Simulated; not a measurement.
# Calculations on WH2OF4

**1. Relaxation**

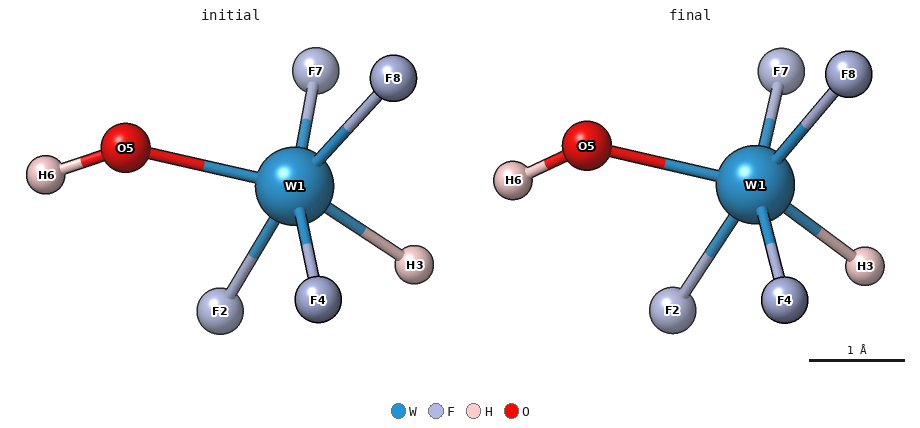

The structure of WH2OF4 before (left) and after (right) a relaxation, at one scale.

Style: ball-and-stick. Shown face on.

The run was meant to prepare an end point of a later path (reaction) calculation, from a guessed geometry; whether the relaxed structure still is that end point isn't judged here.

Theory: RHF/def2-SVP. (no spin polarisation; force threshold 0.03 eV/Å; at most 50 steps)

What changed between the two?

The energy falls by 0.024 eV in 7 accepted moves (8 points after the start). Largest force component: 0.52 eV/Å at the start, 0.019 eV/Å at the end. The line search rejected the trial step at point 5 of the run, counted from 0. H6 moves most after the best rigid fit: 0.12 Å. Largest moves by element: H 0.12 Å, F 0.09 Å, O 0.03 Å, W 0.03 Å. Near-neighbour distances that change, for instance: W1–H3 1.707 → 1.674 Å, W1–F2 1.870 → 1.903 Å, W1–O5 1.845 → 1.839 Å. Among the angles between lasting bonds that change: W1–O5–H6 137.2° → 129.9°, H3–W1–F8 97.9° → 104.1°, H3–W1–O5 152.8° → 148.5°. Cost: 11 s on 2 threads of Intel(R) Xeon(R) 6975P-C (Granite Rapids), with other jobs on the host, peak memory 0.26 GiB.

Limits of the set-up: Hartree-Fock leaves out electron correlation.

**2. Relaxation**

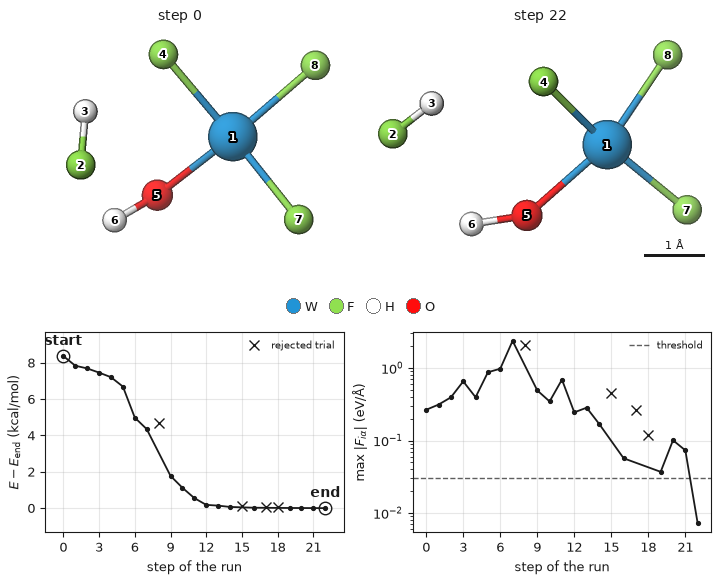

First and last geometry of a relaxation of WH2OF4, with the history of the run. A ball-and-stick model, seen at a tilt.

The run was meant to prepare an end point of a later path (reaction) calculation, from a guessed geometry; whether the relaxed structure still is that end point isn't judged here.

All numbers below come from RHF/def2-SVP.

Input file:
```yaml
crystal:
  periodic: [false, false, false]
  atoms:
    - { symbol: W, position_ang: [-0.340695, -0.184014, -0.692402] }
    - { symbol: F, position_ang: [0.716823, 0.068602, 2.160871] }
    - { symbol: H, position_ang: [0.989983, 0.815259, 1.712154] }
    - { symbol: F, position_ang: [0.567633, 1.341504, -0.078387] }
    - { symbol: O, position_ang: [-1.673774, -0.117528, 0.601736] }
    - { symbol: H, position_ang: [-1.482198, -0.288715, 1.519921] }
    - { symbol: F, position_ang: [-0.415738, -1.998658, -1.02312] }
    - { symbol: F, position_ang: [0.080467, 0.237249, -2.447573] }
basis:
  gaussian: { orbitals: def2-SVP }
hamiltonian:
  xc: hf
relax:
  f_tol: 0.03
  max_steps: 50
```

Command:
```bash
dft run input.yaml --threads 2 --pin off --max-ram 3072MiB --backend cpu --events-out ev --progress --plain --runs-dir out
```

> Did the run converge, and what did it change?

It converged. F2 moves most after the best rigid fit: 1.20 Å. By element the largest moves are F 1.20 Å, O 0.93 Å, H 0.36 Å, W 0.29 Å. Near-neighbour distances that change, for instance: W1–F2 3.053 → 3.716 Å, W1–H3 2.924 → 3.264 Å, W1–O5 1.859 → 1.816 Å, W1–F7 1.846 → 1.839 Å. Among the angles between lasting bonds that change: W1–O5–H6 121.3° → 147.5°, O5–W1–F8 144.5° → 159.6°, F4–W1–F7 151.2° → 161.6°. Among other motions, groups turn about W1–O5 by about 115°. The energy falls by 8.37 kcal/mol in 18 accepted moves (22 points after the start). The largest force component goes from 0.27 to 0.0072 eV/Å. The line search rejected the trial steps at points 8, 15, 17, 18 of the run, counted from 0.

```tsv
step	E − E(0), kcal/mol	largest force component, eV/Å	note
0	0.00	0.2657	
1	-0.53	0.3133	
2	-0.68	0.3944	
3	-0.91	0.6546	
4	-1.16	0.3957	
5	-1.68	0.8750	
6	-3.39	0.9797	
7	-4.02	2.3712	
8	-3.68	2.0915	rejected
9	-6.59	0.4913	
10	-7.25	0.3462	
11	-7.82	0.6925	
12	-8.19	0.2446	
13	-8.23	0.2840	
14	-8.30	0.1709	
15	-8.23	0.4538	rejected
16	-8.35	0.0569	
17	-8.32	0.2617	rejected
18	-8.32	0.1184	rejected
19	-8.36	0.0370	
20	-8.36	0.1008	
21	-8.37	0.0732	
22	-8.37	0.0072
```

Limits of the set-up: Hartree-Fock leaves out electron correlation.

**3. Path**

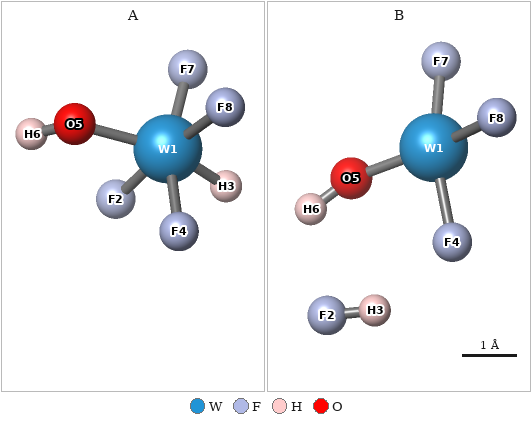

The two relaxed end points of a path for WH2OF4. The picture is a ball-and-stick view, seen at a tilt.

These are results of an electronic-structure code, RHF/def2-SVP, not measurements.

Settings: 5 movable images; climbing image; force threshold 0.05 eV/Å; iteration limit 60.

Start:
```xyz
8

W     0.0231    0.0111   -0.0310
F     0.0446    0.0771    1.8708
H     1.6088   -0.0670    0.4986
F     0.3076    1.8165   -0.1325
O    -1.7704   -0.0656    0.3699
H    -2.2051   -0.1375    1.2136
F     0.2708   -1.8010   -0.1674
F     0.1630    0.0402   -1.8688
```

End:
```xyz
8

W    -0.1637   -0.5649   -0.7821
F    -0.1007    1.4010    2.3712
H     0.5706    1.3429    1.7619
F     1.0613    0.5905    0.0574
O    -1.0725   -0.7121    0.7837
H    -1.3831   -0.2840    1.5718
F    -0.8839   -2.0389   -1.6136
F     0.4145    0.1394   -2.3972
```

### Predict the minimum-energy path and its barrier.

The highest point, image 1, lies 121.1 kJ/mol above the start and 184.0 kJ/mol above the end; the end is at −63.0 kJ/mol relative to the start. Breaking: W1–F2 (1.90 → 2.11 at the top → 3.72 Å), W1–H3 (1.67 → 1.72 at the top → 3.26 Å). Forming: F2–H3 (2.09 → 1.23 at the top → 0.91 Å). The band is converged. At the top, the vibrational analysis gives one imaginary mode (1662i cm⁻¹), as a transition state must have.

Energies of the converged images:

```
image  path (Å)  E (kJ/mol)
    0      0.00         0.0
    1      0.91       121.1
    2      2.00       -16.3
    3      3.10       -26.1
    4      4.19       -51.8
    5      5.29       -58.6
    6      6.39       -63.0
```

The geometry at the top of the path:

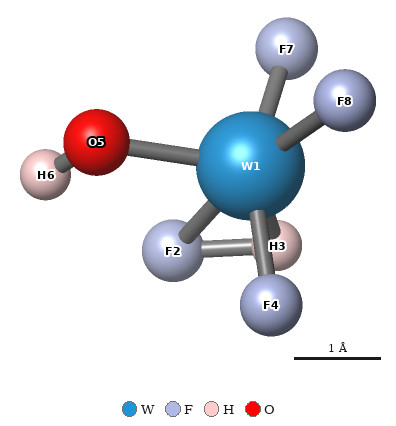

Limits of the set-up: Hartree-Fock leaves out electron correlation.

Cost: 2.4 min on 2 threads of Intel(R) Xeon(R) 6975P-C (Granite Rapids), with other jobs on the host, peak memory 0.29 GiB.
